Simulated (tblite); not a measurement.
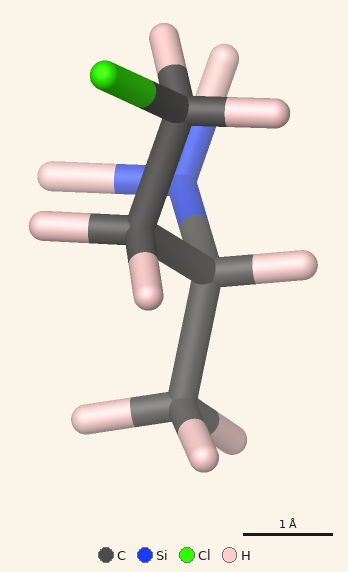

This is the input geometry for a relaxation of C$_{4}$H$_{10}$ClSi (multiplicity 2). A stick model, seen from a free direction.

Theory: GFN2-xTB geometry optimisation, gas phase in tblite.

```xyz
16

C     1.7485    0.0310   -1.0439
C     0.4524   -0.4526   -0.3582
Si    0.8688   -1.4885    1.2150
C    -0.4811    0.7587   -0.1116
C    -1.9143    0.3537    0.2623
Cl   -2.9430    1.8062    0.3830
H     1.5012    0.5475   -1.9862
H     2.3021    0.7412   -0.4070
H     2.4128   -0.8038   -1.2848
H    -0.0477   -1.1451   -1.0386
H    -0.4079   -2.0737    1.7199
H     1.4059   -0.5826    2.2521
H    -0.5184    1.3597   -1.0078
H    -0.0626    1.3954    0.6811
H    -2.3522   -0.2777   -0.5146
H    -1.9720   -0.1604    1.2279
```

Predict the outcome.

The largest move after the best rigid fit is that of H11, 0.22 Å. By element the largest moves are H 0.22 Å, Si 0.15 Å, Cl 0.11 Å, C 0.06 Å. Among the contacts that change: Si3–H11 1.492 → 1.458 Å, C2–Si3 1.929 → 1.908 Å, Si3–H12 1.478 → 1.458 Å, C4–C5 1.536 → 1.517 Å. Among the angles between lasting bonds that change: C2–Si3–H11 107.6° → 113.9°, H11–Si3–H12 108.3° → 113.6°, Si3–C2–H10 105.5° → 109.1°. The energy falls by 2.45 kcal/mol in 71 geometry steps. Cost: 0.38 s on 1 thread of Arm Neoverse V2, on a shared host.

The structure at the end:

```xyz
16

C     1.7472    0.0257   -1.0294
C     0.4394   -0.4421   -0.3910
Si    0.7623   -1.3863    1.2349
C    -0.4758    0.7694   -0.1702
C    -1.8598    0.3589    0.2949
Cl   -2.9117    1.7880    0.4890
H     1.5557    0.5558   -1.9621
H     2.2807    0.7003   -0.3625
H     2.3951   -0.8208   -1.2459
H    -0.0603   -1.1117   -1.1007
H    -0.3305   -2.2645    1.6357
H     1.2223   -0.5036    2.3001
H    -0.5699    1.3285   -1.1063
H    -0.0284    1.4394    0.5679
H    -2.3462   -0.2926   -0.4318
H    -1.8277   -0.1354    1.2659
```

After the run, drawn alike:

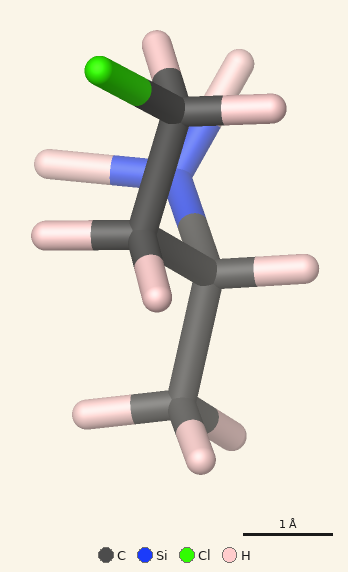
